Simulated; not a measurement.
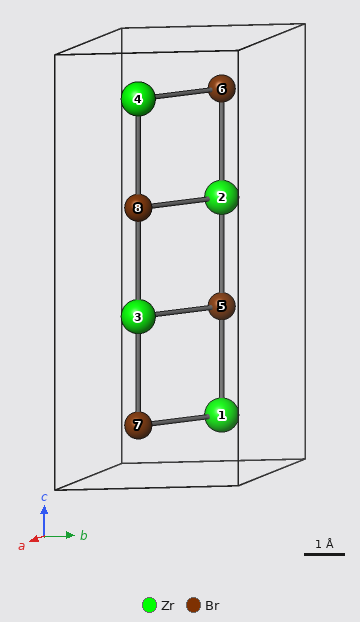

**Figure 1.** The structure as given in the input (ball-and-stick view of the cell of the calculation, seen slightly off an axis; atoms are numbered from 1 in the order of the input).

# Run report: ZrBr, single-point calculation

ZrBr (P6₃/mmc, 8 atoms in the cell), computed with DFT PBE, scalar-relativistic, plane waves, PAW, no spin polarisation.

The structure was made by swapping elements on the sites of another compound; it need not be a known phase. It belongs to a series of runs on one base structure; here: hexagonal BN type (P6_3/mmc, No. 194); cell x2. Figures and captions count atoms from 1; the log counts them from 0 in places.

## Log
```
Engine: dft, aarch64-unknown-linux-gnu
Pseudopotentials: kind: paw
Pseudopotential: Zr, paw, valence charge 12, recommended cutoff 420 eV (normal), Zr.paw
Pseudopotential: Br, paw, valence charge 7, recommended cutoff 420 eV (normal), Br.paw
Functional definition: PBE
  parameter kappa = 0.804
  parameter beta = 0.06672455060314922
  exchange = pbe_x(kappa = kappa, mu = beta*pi^2/3)
  correlation = pbe_c(beta = beta)
Crystal: 8 atoms, lattice volume = 206.200 Å³
Basis set: ecut = 420 eV, 4039 PW (Γ), exchange–correlation on 64×64×150 points (8 copies of the dense FFT grid, shifted against one another)
Bands: 46, of which v1, the nominal top of the filled ones, is band 38 counted from 1 (37 counted from 0)
Symmetry: 48 space group operations
Space group: P63/mmc (ITA 194), of the structure as read, at distance tolerance 5.9e-5 Å
k-points: 14 of 72
Non-local potential: Zr, projectors of the file, l = 0: 3, l = 1: 2, l = 2: 2, l = 3: 2
Non-local potential: Br, projectors of the file, l = 0: 2, l = 1: 2, l = 2: 2
PAW form: soft (Blöchl's): semilocal exchange-correlation on the pseudo side does not see the compensation charge
PAW one-centre angular grid: Zr, 590 points (default); XC on 64 Gauss nodes
PAW one-centre angular grid: Br, 110 points (default); XC on 64 Gauss nodes
Initial density: superposition of atomic densities (neutral atoms: chi_scale 0, normalization atom), corrected by the library's trained network
Initial wavefunctions: pseudopotential atomic-orbital guess
Functional: x = pbe(κ = 0.804, μ = 0.2195149727645171), c = pbe(β = 0.06672455060314922)
SCF iter   1: F=—  HF=-27866.949957 eV  |F-HF|=—  |Δ(HF+E_count)|=         —  Δρ=7.64e-3  dr2=1.50e-1  ethr=1.77e-3  ⟨swp⟩=6.9  Hψ=2745  notcnv=0
preconditioner: auto → Kerker (q_TF=auto, 2.310 Å⁻¹)  [metal: Δε(μ)=0.022 eV  Ē_g=5.935 eV  σ=0.100 eV  W_gap=0.12  n_scr=38 (ndim 8)  ℏωp=15.5 eV  f_vac=0.000  D(μ)=10.81/eV (n_scr^D=94)]
SCF iter   2: F=—  HF=-27866.931811 eV  |F-HF|=—  |Δ(HF+E_count)|=   1.81e-2  Δρ=4.38e-3  dr2=4.66e-2  ethr=1.98e-4  ⟨swp⟩=1.5  Hψ=829  notcnv=0
SCF iter   3: F=—  HF=-27866.927822 eV  |F-HF|=—  |Δ(HF+E_count)|=   3.99e-3  Δρ=8.60e-4  dr2=1.40e-3  ethr=6.14e-5  ⟨swp⟩=2.0  Hψ=884  notcnv=0
SCF iter   4: F=—  HF=-27866.928335 eV  |F-HF|=—  |Δ(HF+E_count)|=   5.13e-4  Δρ=2.35e-4  dr2=1.54e-4  ethr=1.84e-6  ⟨swp⟩=2.1  Hψ=940  notcnv=0
SCF iter   5: F=—  HF=-27866.928370 eV  |F-HF|=—  |Δ(HF+E_count)|=   3.58e-5  Δρ=7.71e-5  dr2=2.17e-5  ethr=2.03e-7  ⟨swp⟩=2.0  Hψ=871  notcnv=0
SCF iter   6: F=—  HF=-27866.928411 eV  |F-HF|=—  |Δ(HF+E_count)|=   4.04e-5  Δρ=2.29e-5  dr2=2.07e-6  ethr=2.86e-8  ⟨swp⟩=2.5  Hψ=928  notcnv=0  defer=7
SCF iter   7: F=—  HF=-27866.928411 eV  |F-HF|=—  |Δ(HF+E_count)|=   7.58e-8  Δρ=5.95e-6  dr2=1.57e-7  ethr=2.72e-9  ⟨swp⟩=2.0  Hψ=882  notcnv=0  defer=7
SCF iter   8: F=-27866.928411 eV  HF=-27866.928411 eV  |F-HF|=2.91e-11  |Δ(HF+E_count)|=   1.23e-9  Δρ=2.22e-6  dr2=1.68e-8  ethr=1.32e-10  ⟨swp⟩=8.9  Hψ=2681  notcnv=0
SCF 1 converged in 8 iterations: F = -27866.928411 eV  dr2 = 1.68e-8
  greatest PAW one-centre occupation: 0.996 electrons in one spin orbital (limit 2), on the Zr atom at site 3 (counted from 0), in its partial waves of l = 0
SCF converged after 8 iterations
Free energy (F): -27866.928411 eV
Harris-Foulkes:  -27866.928411 eV  (|F-HF|=2.91e-11)
Internal energy: -27866.874314 eV  (E = F + TS)
E sigma→0 (E₀):  -27866.901363 eV
Entropy (-TS):   -0.054096 eV (-6.762 meV/atom)
Fermi energy:    10.855276 eV
--- Per-component energies (eV) ---
  E_band       = -583.664684
  E_kinetic    = 1873.691680
  E_local      = -4245.957260  (includes V_loc(G=0)·N_el)
  E_nonlocal   = 607.787839
  E_hartree    = 1364.383293
  E_xc         = -1702.893281
  E_vxc        = -1177.177611  (∫ρ·V_xc dr)
  E_paw        = -20806.008674  (= ΣΔE_a)
  E_vpaw       = -370.782154  (= ΣTr[D̂ρ^β])
  E_aug_tail   = 0.000101  (compensation charges beyond the density's cutoff)
  E_ewald      = -4957.878014
  E_smearing   = -0.054096  (= −TS)
  E_closure    = -0.000000  (closes the sum)
  Σ components = -27866.928411   (vs F -27866.928411, Δ=0.00e0)
--- Forces (eV/Å), atoms counted from 1 ---
  atom   1  Zr    -0.00000000    -0.00000000    -0.00000000
  atom   2  Zr     0.00000000    -0.00000000    -0.00000000
  atom   3  Zr     0.00000000     0.00000000    -0.00000000
  atom   4  Zr    -0.00000000     0.00000000    -0.00000000
  atom   5  Br     0.00000000    -0.00000000     0.00000000
  atom   6  Br     0.00000000    -0.00000000     0.00000000
  atom   7  Br     0.00000000     0.00000000     0.00000000
  atom   8  Br    -0.00000000     0.00000000     0.00000000
  max |Σ_I F_I| component: 3.70e-17 eV/Å
--- Stress (GPa, compression-positive) ---
        0.545814       0.000000       0.000000
        0.000000       0.545814       0.000000
        0.000000       0.000000      -0.355802
  P = ⅓ Tr σ = 0.2453 GPa (2.453 kbar)
--- Band table (eV; the first three rows and the last of 14) ---
  k-point 0: bands = ["-39.2477", "-39.2395", "-39.2395", "-39.2312", "-17.4374", "-17.3803", "-17.3803", "-17.3772", "-17.3772", "-17.3480", "-17.3480", "-17.3480", "-17.3480", "-17.3193", "-17.3193", "-17.2871", "-8.0277", "-7.6803", "-7.6803", "-7.6513", "3.1327", "3.1327", "3.4286", "3.6041", "3.6041", "3.6631", "3.6631", "3.6631", "3.6631", "3.9511", "3.9511", "5.1859", "9.3605", "9.3605", "9.5565", "10.2488", "10.6102", "10.6102", "11.1913", "11.1913", "11.1913", "11.1913", "11.7100", "11.7100", "12.3479", "12.6150"]
  k-point 1: bands = ["-39.2453", "-39.2453", "-39.2336", "-39.2336", "-17.4243", "-17.4243", "-17.3686", "-17.3686", "-17.3686", "-17.3686", "-17.3276", "-17.3276", "-17.3276", "-17.3276", "-17.3184", "-17.3184", "-7.8967", "-7.8967", "-7.6250", "-7.6250", "3.1395", "3.1395", "3.6024", "3.6024", "3.6024", "3.6024", "3.8348", "3.8348", "3.8348", "3.8348", "4.1550", "4.1550", "9.8537", "9.8537", "9.9312", "9.9312", "9.9312", "9.9312", "11.6781", "11.6781", "11.8136", "11.8136", "11.8136", "11.8136", "12.0344", "12.0344"]
  k-point 2: bands = ["-39.2465", "-39.2392", "-39.2392", "-39.2320", "-17.4281", "-17.4167", "-17.4167", "-17.3883", "-17.3815", "-17.3501", "-17.3501", "-17.3354", "-17.3239", "-17.3239", "-17.3189", "-17.2955", "-7.9565", "-7.6295", "-7.6295", "-7.6231", "2.9392", "2.9392", "3.4866", "3.5138", "3.6487", "3.7602", "3.7602", "3.7746", "3.7746", "3.8424", "4.1236", "4.9872", "9.1893", "9.5276", "10.2738", "10.3355", "11.0018", "11.0018", "11.0851", "11.0851", "11.3113", "11.3113", "11.7123", "11.8511", "11.9230", "12.1995"]
  k-point 13: bands = ["-39.2384", "-39.2384", "-39.2384", "-39.2384", "-17.4539", "-17.4539", "-17.4539", "-17.4539", "-17.3946", "-17.3946", "-17.3352", "-17.3352", "-17.3146", "-17.3146", "-17.3146", "-17.3146", "-7.5341", "-7.5341", "-7.5341", "-7.5341", "3.0452", "3.0452", "3.0452", "3.0452", "3.6916", "3.6916", "4.0746", "4.0746", "4.0746", "4.0746", "4.4573", "4.4573", "8.9460", "8.9460", "9.0410", "9.0410", "10.4586", "10.4586", "11.2881", "11.2881", "11.2881", "11.2881", "11.7193", "11.7193", "11.7193", "11.7193"]
```

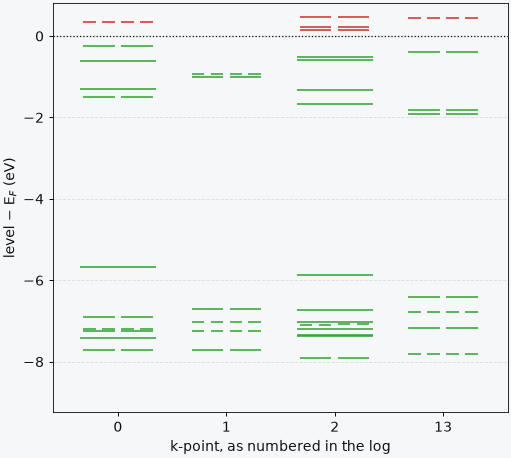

**Figure 2.** Kohn–Sham levels near the Fermi level (dotted) at the few k-points that the log prints; levels within 0.02 eV of each other stand side by side. The system is metallic on the full mesh.

The run was set up as follows.

## Input file
```yaml
crystal:
  lattice:
    - [4.6464959756, 0.0, 0.0]
    - [-2.3232479878, 4.0239835535, 0.0]
    - [0.0, 0.0, 11.0282749958]
  atoms:
    - { symbol: Zr, position: [0.3333333333, 0.6666666667, 0.125] }
    - { symbol: Zr, position: [0.3333333333, 0.6666666667, 0.625] }
    - { symbol: Zr, position: [0.6666666667, 0.3333333333, 0.375] }
    - { symbol: Zr, position: [0.6666666667, 0.3333333333, 0.875] }
    - { symbol: Br, position: [0.3333333333, 0.6666666667, 0.375] }
    - { symbol: Br, position: [0.3333333333, 0.6666666667, 0.875] }
    - { symbol: Br, position: [0.6666666667, 0.3333333333, 0.125] }
    - { symbol: Br, position: [0.6666666667, 0.3333333333, 0.625] }
basis:
  ecutwfc: 420
kpoints:
  mp_grid: { grid: [6, 6, 2] }
hamiltonian:
  xc: pbe
scf:
  occupations: { method: gaussian, width: 0.1 }
output:
  forces: true
  stress: true
  eigenvalues: true
```

Launch command:
```bash
dft run input.yaml --threads 1 --pin off --max-ram 2560MiB --backend cpu --events-out ev --progress --plain --runs-dir out
```

## Summary

| quantity | value |
| --- | --- |
| outcome | converged |
| space group (tolerance 0.01 Å) | P6₃/mmc (194) |
| electrons treated | 76 |
| free energy | −27866.9284 eV |
| Fermi energy | 10.855 eV |
| gap on the k-point mesh | none (metallic) |
| pressure | 0.25 GPa |
| largest force (length of the vector) | under 0.001 eV/Å |
| hardware | 1 thread of Arm Neoverse V2, 24 GiB of memory available, shared host |
| wall time | 6.5 s |
| peak memory | 0.45 GiB |
